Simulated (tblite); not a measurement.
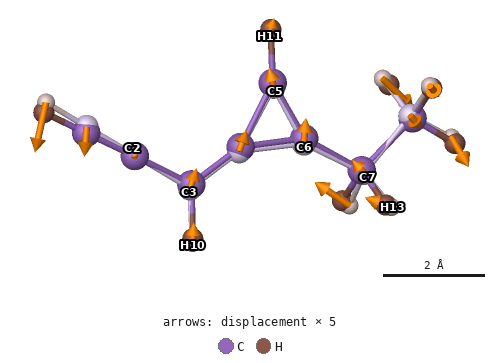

A relaxation of C₈H₈. The starting structure is drawn faded, the final one solid; orange arrows show the displacements, 5 times their true length. The two geometries are superimposed by the best rigid fit.

A ball-and-stick model, seen at a tilt.

Method: GFN2-xTB geometry optimisation, gas phase (tblite 0.8.0). 

### What happened in the run?

Over 59 geometry steps the energy falls by 0.242 eV. An H atom moves most after the best rigid fit: 0.20 Å. Largest moves by element: H 0.20 Å, C 0.12 Å. Near-neighbour distances that change, for instance: C–H 1.135 → 1.088 Å, C–C 1.482 → 1.447 Å, C–C 1.231 → 1.201 Å, C–C 1.494 → 1.466 Å. Among the angles between lasting bonds that change: C–C–H 121.8° → 116.7°, C–C–C 145.3° → 149.7°, C–C–C 118.6° → 122.5°. Cost: 0.52 s on 1 thread of Arm Neoverse N1, on a shared host.
